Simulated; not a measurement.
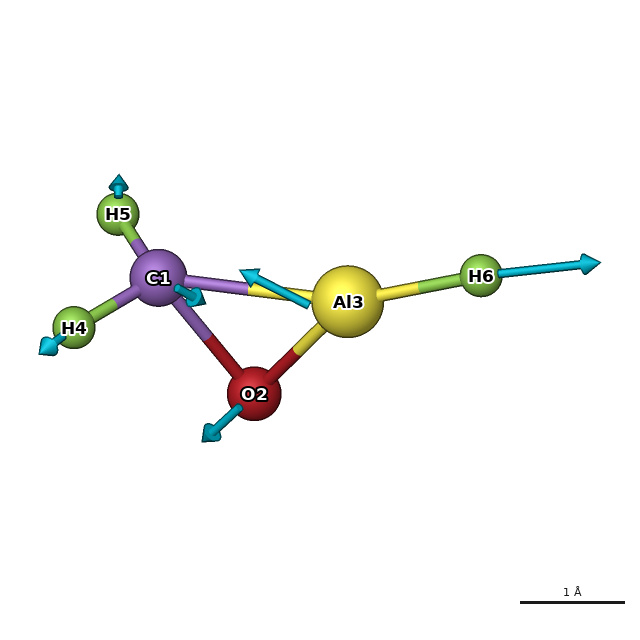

Arrows show the forces on the atoms, 0.6 Å of arrow for 1 eV/Å; forces under a tenth of the largest aren't drawn. Level of theory: BLYP-D4/def2-TZVPP.

Question: On which atom is the force largest, and how large is it?

Answer: On H6: 1.81 eV/Å.

Question: Which bond do the forces act along most?

Answer: Al3–H6, now 1.464 Å: the forces push its atoms apart, so a first step downhill lengthens it.

List the force components in the frame of the picture (x right, y up, z towards the viewer), in eV/Å.

| atom | Fx | Fy | Fz |
| --- | --- | --- | --- |
| C1 | 0.49 | −0.27 | −0.43 |
| O2 | −0.62 | −0.57 | −0.64 |
| Al3 | −1.14 | 0.58 | 0.09 |
| H4 | −0.39 | −0.30 | 0.47 |
| H5 | 0.01 | 0.38 | −0.20 |
| H6 | 1.66 | 0.18 | 0.71 |

Timing: the BLYP-D4/def2-TZVPP run behind this (6 atoms in its input) took 0.5 s of wall time on 4 threads (processor not recorded). The program was a development build.
